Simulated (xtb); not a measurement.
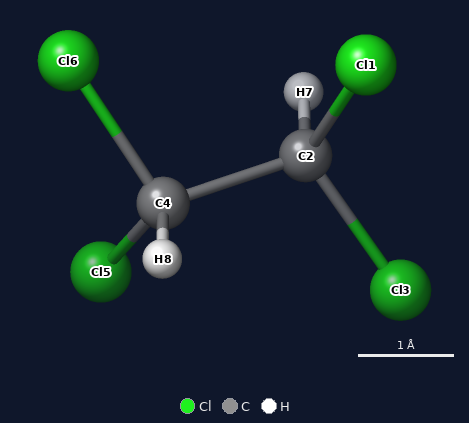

**Figure 1.** The starting structure (ball-and-stick view, seen at a tilt; atoms are numbered from 1 in the order of the input).

# C2H2Cl4: geometry relaxation (part 1 of 2)

C2H2Cl4 (1,1,2,2-tetrachloroethane), computed with GFN2-xTB (xtb 6.7.1 later snapshot).

The input (start.xyz)
```
8

Cl    -0.247820    -2.074970     0.564450
C      0.586930    -0.502660     0.136360
Cl     1.690790    -0.645180    -1.253930
C     -0.600390     0.560620    -0.228690
Cl     0.116440     2.026040    -0.460230
Cl    -1.639110     0.731350     1.267060
H      1.169230    -0.181670     1.009880
H     -1.257290     0.205380    -1.032020
```

Launched with:
```bash
xtb start.xyz --opt crude --gfn 2 > start.out
```

Log
```
* xtb version 6.7.1
   ID    Z sym.   atoms
    1   17 Cl     1, 3, 5, 6
    2    6 C      2, 4
    3    1 H      7, 8

           -------------------------------------------------
          |                Calculation Setup                |
           -------------------------------------------------

          program call               : xtb start.xyz --opt crude --gfn 2
          coordinate file            : start.xyz
          omp threads                :                     1

           -------------------------------------------------
          |                 G F N 2 - x T B                 |
           -------------------------------------------------

      * Hamiltonian:
        H0-scaling (s, p, d)           1.850000    2.230000    2.230000
        zeta-weighting                 0.500000
      * Dispersion:
        s8                             2.700000
        a1                             0.520000
        a2                             5.000000
        s9                             5.000000
      * Repulsion:
        kExp                           1.500000    1.000000
        rExp                           1.000000
      * Coulomb:
        alpha                          2.000000
        third order                    shell-resolved
        anisotropic                    true
        a3                             3.000000
        a5                             4.000000
        cn-shift                       1.200000
        cn-exp                         4.000000
        max-rad                        5.000000

          ...................................................
          :                      SETUP                      :
          :.................................................:
          :  # basis functions                  50          :
          :  # atomic orbitals                  46          :
          :  # shells                           18          :
          :  # electrons                        38          :
          :  max. iterations                   250          :
          :  Hamiltonian                  GFN2-xTB          :
          :  restarted?                      false          :
          :  GBSA solvation                  false          :
          :  PC potential                    false          :
          :  electronic temp.          300.0000000     K    :
          :  accuracy                    1.0000000          :
          :  -> integral cutoff          0.2500000E+02      :
          :  -> integral neglect         0.1000000E-07      :
          :  -> SCF convergence          0.1000000E-05 Eh   :
          :  -> wf. convergence          0.1000000E-03 e    :
          :  Broyden damping             0.4000000          :
          :  net charge                          0          :
          :  unpaired electrons                  0          :
          ...................................................

 iter      E             dE          RMSdq      gap      omega  full diag
   1    -23.4610977 -0.234611E+02  0.535E+00    5.76       0.0  T
   2    -23.5210160 -0.599183E-01  0.378E+00    5.28       1.0  T
   3    -23.5325664 -0.115504E-01  0.195E+00    5.46       1.0  T
   4    -23.5338078 -0.124147E-02  0.301E-01    5.37       1.0  T
   5    -23.5339883 -0.180453E-03  0.235E-01    5.39       1.0  T
   6    -23.5341148 -0.126541E-03  0.136E-01    5.40       1.0  T
   7    -23.5341831 -0.682320E-04  0.788E-02    5.39       1.0  T
   8    -23.5342065 -0.234785E-04  0.484E-02    5.40       1.0  T
   9    -23.5342175 -0.109497E-04  0.228E-02    5.40       1.5  T
  10    -23.5342193 -0.176811E-05  0.102E-02    5.40       3.5  T
  11    -23.5342196 -0.373761E-06  0.518E-03    5.40       6.8  T
  12    -23.5342197 -0.855610E-07  0.344E-03    5.40      10.3  T
  13    -23.5342198 -0.627354E-07  0.968E-04    5.40      36.5  T
  14    -23.5342198 -0.259691E-08  0.656E-04    5.40      53.9  T

   *** convergence criteria satisfied after 14 iterations ***

         #    Occupation            Energy/Eh            Energy/eV
      -------------------------------------------------------------
         1        2.0000           -1.0957223             -29.8161
       ...           ...                  ...                  ...
        13        2.0000           -0.4626932             -12.5905
        14        2.0000           -0.4609663             -12.5435
        15        2.0000           -0.4589772             -12.4894
        16        2.0000           -0.4533875             -12.3373
        17        2.0000           -0.4527308             -12.3194
        18        2.0000           -0.4439039             -12.0792
        19        2.0000           -0.4411580             -12.0045 (HOMO)
        20                         -0.2426148              -6.6019 (LUMO)
        21                         -0.2276294              -6.1941
        22                         -0.1884565              -5.1282
        23                         -0.1577215              -4.2918
        24                         -0.1129365              -3.0732
       ...                                ...                  ...
        46                          0.2506329               6.8201
      -------------------------------------------------------------
                  HL-Gap            0.1985433 Eh            5.4026 eV
             Fermi-level           -0.3418864 Eh           -9.3032 eV

 SCC (total)                   0 d,  0 h,  0 min,  0.008 sec
 SCC setup                      ...        0 min,  0.000 sec (  0.811%)
 Dispersion                     ...        0 min,  0.000 sec (  0.323%)
 classical contributions        ...        0 min,  0.000 sec (  0.065%)
 integral evaluation            ...        0 min,  0.001 sec ( 13.438%)
 iterations                     ...        0 min,  0.005 sec ( 61.576%)
 molecular gradient             ...        0 min,  0.002 sec ( 22.874%)
 printout                       ...        0 min,  0.000 sec (  0.786%)

         :::::::::::::::::::::::::::::::::::::::::::::::::::::
         ::                     SUMMARY                     ::
         :::::::::::::::::::::::::::::::::::::::::::::::::::::
         :: total energy             -23.476534624894 Eh    ::
         :: gradient norm              0.088628523336 Eh/a0 ::
         :: HOMO-LUMO gap              5.402637864902 eV    ::
         ::.................................................::
         :: SCC energy               -23.534215062294 Eh    ::
         :: -> isotropic ES            0.016013978928 Eh    ::
         :: -> anisotropic ES          0.001176651169 Eh    ::
         :: -> anisotropic XC          0.002274509007 Eh    ::
         :: -> dispersion             -0.008492902336 Eh    ::
         :: repulsion energy           0.057680437400 Eh    ::
         :: add. restraining           0.000000000000 Eh    ::
         :: total charge              -0.000000000000 e     ::
         :::::::::::::::::::::::::::::::::::::::::::::::::::::

      -----------------------------------------------------------
     |                   =====================                   |
     |                        A N C O P T                        |
     |                   =====================                   |
     |               Approximate Normal Coordinate               |
     |                Rational Function Optimizer                |
      -----------------------------------------------------------

          ...................................................
          :                      SETUP                      :
          :.................................................:
          :   optimization level             crude          :
          :   max. optcycles                   200          :
          :   ANC micro-cycles                  20          :
          :   degrees of freedom                18          :
          :.................................................:
          :   RF solver                   davidson          :
          :   write xtbopt.log                true          :
          :   linear?                        false          :
          :   energy convergence         0.5000000E-03 Eh   :
          :   grad. convergence          0.1000000E-01 Eh/α :
          :   maximum RF displ.          1.0000000          :
          :   Hlow (freq-cutoff)         0.1000000E-01      :
          :   Hmax (freq-cutoff)         5.0000000          :
          :   S6 in model hess.         20.0000000          :
          ...................................................

generating ANC from exact Hessian ...
Using Lindh-Hessian (1995)
 Shifting diagonal of input Hessian by    5.7352952020198536E-003
 Lowest  eigenvalues of input Hessian
    0.000000    0.000000    0.000000    0.000000    0.000000    0.000000
    0.010000    0.015162    0.023075    0.026431    0.042614    0.047461
    0.059818    0.080972    0.098648    0.102534    0.146422    0.316158
 Highest eigenvalues
    0.582778    0.859684    0.949736    1.010344    1.061140    1.542961

........................................................................
.............................. CYCLE    1 ..............................
........................................................................

 iter      E             dE          RMSdq      gap      omega  full diag
   1    -23.5342198 -0.235342E+02  0.296E-04    5.40       0.0  T
   2    -23.5342198 -0.961400E-10  0.235E-04    5.40     150.5  T
   3    -23.5342198 -0.104905E-09  0.176E-04    5.40     201.3  T
     SCC iter.                  ...        0 min,  0.001 sec
     gradient                   ...        0 min,  0.002 sec
 * total energy  :   -23.4765346 Eh     change       -0.1911371E-08 Eh
   gradient norm :     0.0886287 Eh/α   predicted     0.0000000E+00 (-100.00%)
   displ. norm   :     0.3122155 α      lambda       -0.1472382E-01
   maximum displ.:     0.2015128 α      in ANC's #8, #5, #6, ...

........................................................................
.............................. CYCLE    2 ..............................
........................................................................

 iter      E             dE          RMSdq      gap      omega  full diag
   1    -23.5475076 -0.235475E+02  0.564E-01    5.56       0.0  T
   2    -23.5476103 -0.102760E-03  0.363E-01    5.56       1.0  T
   3    -23.5475999  0.104506E-04  0.157E-01    5.56       1.0  T
   4    -23.5476965 -0.965858E-04  0.936E-02    5.56       1.0  T
   5    -23.5477226 -0.261388E-04  0.564E-02    5.56       1.0  T
   6    -23.5477367 -0.140494E-04  0.228E-02    5.55       1.6  T
   7    -23.5477386 -0.189748E-05  0.167E-02    5.55       2.1  T
   8    -23.5477397 -0.109726E-05  0.817E-03    5.55       4.3  T
   9    -23.5477399 -0.240953E-06  0.464E-03    5.55       7.6  T
  10    -23.5477400 -0.786732E-07  0.218E-03    5.55      16.2  T
  11    -23.5477400 -0.176656E-07  0.136E-03    5.55      26.0  T
  12    -23.5477400 -0.107134E-07  0.369E-04    5.55      95.7  T
  13    -23.5477400 -0.397101E-09  0.184E-04    5.55     192.1  T
     SCC iter.                  ...        0 min,  0.005 sec
     gradient                   ...        0 min,  0.002 sec
 * total energy  :   -23.4861122 Eh     change       -0.9577573E-02 Eh
   gradient norm :     0.0544890 Eh/α   predicted    -0.8079538E-02 ( -15.64%)
   displ. norm   :     0.2309434 α      lambda       -0.6164440E-02
   maximum displ.:     0.1302916 α      in ANC's #3, #12, #2, ...

........................................................................
.............................. CYCLE    3 ..............................
........................................................................

 iter      E             dE          RMSdq      gap      omega  full diag
   1    -23.5553920 -0.235554E+02  0.365E-01    5.72       0.0  T
   2    -23.5555579 -0.165945E-03  0.277E-01    5.70       1.0  T
   3    -23.5555994 -0.415053E-04  0.154E-01    5.70       1.0  T
   4    -23.5556371 -0.376680E-04  0.781E-02    5.70       1.0  T
   5    -23.5556521 -0.150406E-04  0.536E-02    5.70       1.0  T
   6    -23.5556669 -0.148094E-04  0.172E-02    5.69       2.1  T
   7    -23.5556678 -0.848065E-06  0.118E-02    5.69       3.0  T
   8    -23.5556682 -0.386993E-06  0.760E-03    5.69       4.7  T
   9    -23.5556683 -0.177310E-06  0.344E-03    5.69      10.3  T
  10    -23.5556684 -0.395121E-07  0.176E-03    5.69      20.1  T
  11    -23.5556684 -0.106914E-07  0.104E-03    5.69      34.1  T
  12    -23.5556684 -0.539383E-08  0.292E-04    5.69     121.2  T
  13    -23.5556684 -0.235939E-09  0.132E-04    5.69     267.6  T
     SCC iter.                  ...        0 min,  0.005 sec
     gradient                   ...        0 min,  0.002 sec
 * total energy  :   -23.4889245 Eh     change       -0.2812287E-02 Eh
   gradient norm :     0.0243852 Eh/α   predicted    -0.3246607E-02 (  15.44%)
   displ. norm   :     0.1571110 α      lambda       -0.1314392E-02
   maximum displ.:     0.1071201 α      in ANC's #1, #2, #3, ...

........................................................................
.............................. CYCLE    4 ..............................
........................................................................

 iter      E             dE          RMSdq      gap      omega  full diag
   1    -23.5544161 -0.235544E+02  0.168E-01    5.66       0.0  T
   2    -23.5544317 -0.156677E-04  0.106E-01    5.67       1.0  T
   3    -23.5544320 -0.254731E-06  0.492E-02    5.66       1.0  T
   4    -23.5544380 -0.597068E-05  0.206E-02    5.66       1.7  T
   5    -23.5544386 -0.686466E-06  0.130E-02    5.67       2.7  T
   6    -23.5544392 -0.579034E-06  0.473E-03    5.67       7.5  T
   7    -23.5544393 -0.711287E-07  0.338E-03    5.67      10.5  T
   8    -23.5544394 -0.529422E-07  0.189E-03    5.67      18.7  T
   9    -23.5544394 -0.191864E-07  0.721E-04    5.66      49.0  T
  10    -23.5544394 -0.163362E-08  0.504E-04    5.66      70.2  T
     SCC iter.                  ...        0 min,  0.004 sec
     gradient                   ...        0 min,  0.002 sec
 * total energy  :   -23.4896999 Eh     change       -0.7754574E-03 Eh
   gradient norm :     0.0170094 Eh/α   predicted    -0.6734168E-03 ( -13.16%)
   displ. norm   :     0.0900654 α      lambda       -0.7341331E-03
   maximum displ.:     0.0509475 α      in ANC's #2, #6, #3, ...

........................................................................
.............................. CYCLE    5 ..............................
........................................................................

 iter      E             dE          RMSdq      gap      omega  full diag
   1    -23.5526737 -0.235527E+02  0.137E-01    5.65       0.0  T
   2    -23.5526840 -0.102362E-04  0.920E-02    5.66       1.0  T
   3    -23.5526861 -0.208919E-05  0.426E-02    5.66       1.0  T
   4    -23.5526908 -0.473852E-05  0.283E-02    5.66       1.3  T
   5    -23.5526927 -0.194267E-05  0.207E-02    5.66       1.7  T
   6    -23.5526954 -0.264898E-05  0.634E-03    5.66       5.6  T
   7    -23.5526955 -0.115324E-06  0.401E-03    5.66       8.8  T
   8    -23.5526955 -0.465931E-07  0.247E-03    5.66      14.3  T
   9    -23.5526956 -0.203160E-07  0.960E-04    5.66      36.8  T
  10    -23.5526956 -0.232253E-08  0.541E-04    5.66      65.4  T
     SCC iter.                  ...        0 min,  0.004 sec
     gradient                   ...        0 min,  0.002 sec
 * total energy  :   -23.4900877 Eh     change       -0.3877067E-03 Eh
   gradient norm :     0.0072769 Eh/α   predicted    -0.3700442E-03 (  -4.56%)
   displ. norm   :     0.0297099 α      lambda       -0.1418772E-03
   maximum displ.:     0.0194297 α      in ANC's #6, #18, #4, ...

   *** GEOMETRY OPTIMIZATION CONVERGED AFTER 5 ITERATIONS ***

------------------------------------------------------------------------
 total energy gain   :        -0.0135530 Eh       -8.5047 kcal/mol
 total RMSD          :         0.1476659 a0        0.0781 Å
 total power (kW/mol):        -7.1166927 (step)-1055.9150 (real)
------------------------------------------------------------------------
```

The xtb run behind this (8 atoms in its input) took 0.07 s of wall time on one thread of Arm Neoverse V2. The host was shared, so the time is rough.
